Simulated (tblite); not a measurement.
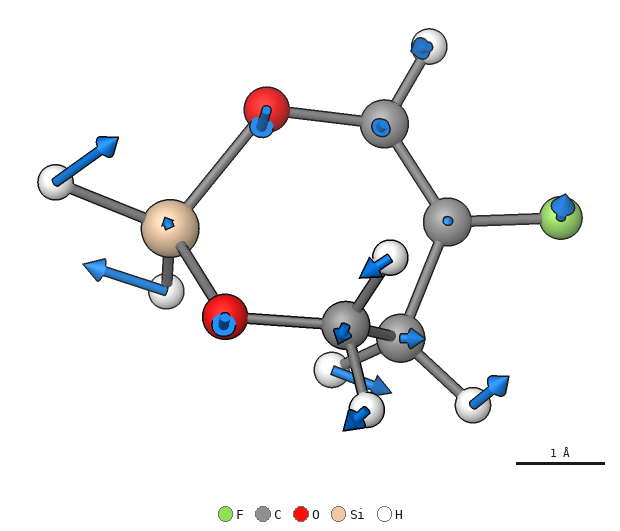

A relaxation of C4H7FO2Si. The starting structure is drawn; blue arrows show the displacements, at their true length. The two geometries are superimposed by the best rigid fit.

Style: ball-and-stick. Shown at a tilt.

Theory: tblite, GFN2-xTB geometry optimisation, gas phase. 

Question: Atoms of which element are displaced furthest, and by how much?

Answer: Hydrogen: up to 1.09 Å, against 0.67 Å for oxygen.

Question: What happened in the run?

Answer: Over 94 geometry steps the energy falls by 0.757 eV. An H atom moves most after the best rigid fit: 1.09 Å. Largest moves by element: H 1.09 Å, O 0.67 Å, F 0.44 Å, C 0.31 Å, Si 0.15 Å. Near-neighbour distances that change, for instance: O–Si 1.768 → 1.638 Å, O–Si 1.706 → 1.622 Å, C–O 1.404 → 1.340 Å, C–H 1.125 → 1.091 Å. Among the angles between lasting bonds that change: Si–O–C 114.9° → 127.5°, C–O–Si 123.2° → 133.3°, O–Si–H 110.3° → 103.9°. Among other motions, torsion angles change about O–Si by about 75°, O–Si by about 65°, C–O by about 35°.

Time and hardware: the GFN2-xTB geometry optimisation behind this (15 atoms in its input) took 1 s on one thread of Arm Neoverse N1, with a peak memory of 0.18 GiB. The host was shared with other jobs, which can slow a run.
